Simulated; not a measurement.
# CoFe/BeO/CoFe, plane by plane

A film of BeO between CoFe on both sides, with empty space beyond the electrodes. The picture shows the structure after relaxing the atoms with PBE.

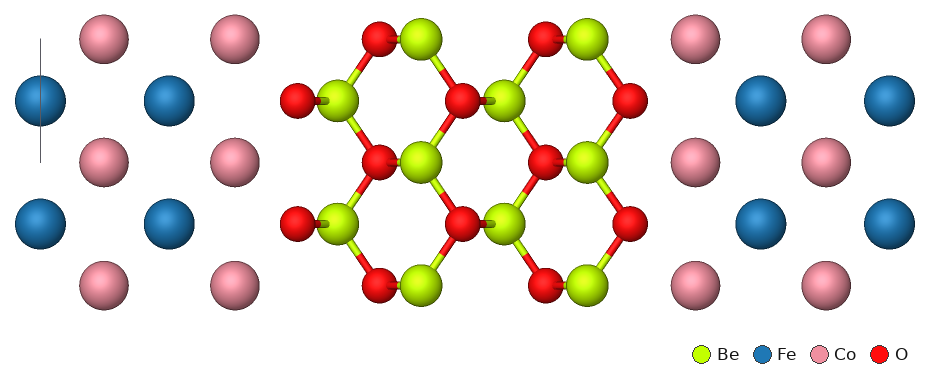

BeO has the zinc-blende structure here. Left to right the picture shows four planes of CoFe, nine planes that each hold Be or O, and four planes of CoFe. From its first to its last plane the BeO film measures 7.49 Å. Next to it the electrodes' nearest planes stand 1.41 Å away on the left and 1.47 Å on the right. To share one net in the plane, the materials are stretched (+) or compressed (−) along the interface: CoFe by −2.4 % and BeO by +2.6 %.

| plane | atoms | distance to the next (Å) |
| --- | --- | --- |
| 1 | 1 Fe | 1.43 |
| 2 | 1 Co | 1.47 |
| 3 | 1 Fe | 1.48 |
| 4 | 1 Co | 1.41 |
| 5 | 1 O | 0.90 |
| 6 | 1 Be | 0.94 |
| 7 | 1 O | 0.94 |
| 8 | 1 Be | 0.94 |
| 9 | 1 O | 0.94 |
| 10 | 1 Be | 0.93 |
| 11 | 1 O | 0.93 |
| 12 | 1 Be | 0.96 |
| 13 | 1 O | 1.47 |
| 14 | 1 Co | 1.47 |
| 15 | 1 Fe | 1.47 |
| 16 | 1 Co | 1.42 |
| 17 | 1 Fe |  |

Measured cost: 2.6 min on 4 threads of Arm Neoverse V2, shared host (relaxation of atoms, PBE, spin-polarised, Be4Fe4Co4O5, 17 atoms, k-mesh 8×8×1, cutoff 420 eV).
